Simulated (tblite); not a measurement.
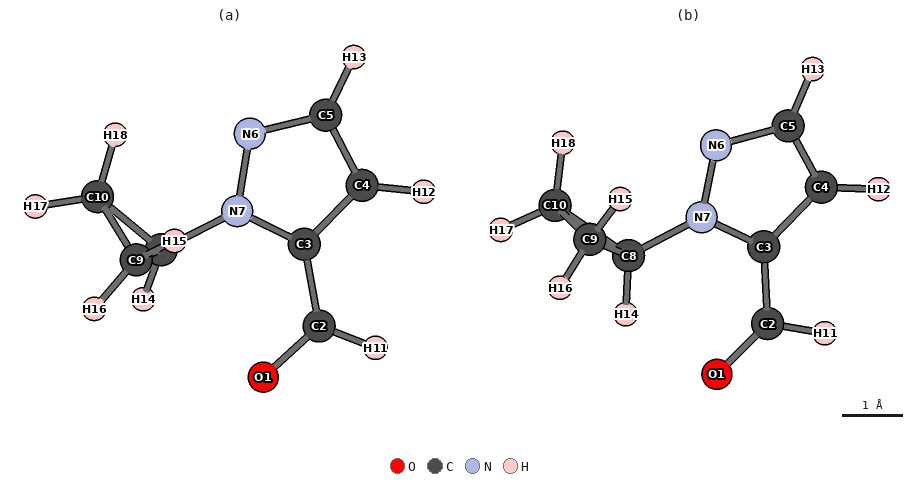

The structure of C₇H₈N₂O before (left) and after (right) a relaxation, at one scale.

Style: ball-and-stick. Shown at a tilt.

All numbers below come from GFN2-xTB geometry optimisation, gas phase in tblite. 

Question: Summarise the run.

Answer: The largest move after the best rigid fit is that of H15, 0.74 Å. Largest moves by element: H 0.74 Å, N 0.47 Å, C 0.39 Å, O 0.38 Å. Among the contacts that change: O1–C2 1.279 → 1.210 Å, C9–H16 1.122 → 1.078 Å, N7–C8 1.453 → 1.419 Å, N6–N7 1.347 → 1.314 Å. Among the angles between lasting bonds that change: C3–C2–H11 124.3° → 112.2°, N7–C8–H14 119.6° → 112.1°, O1–C2–C3 119.6° → 127.0°. Groups turn about N7–C8 by about 35°. The energy falls by 0.646 eV in 108 geometry steps. The run took 0.59 s on 1 thread of Arm Neoverse V2 (shared host).
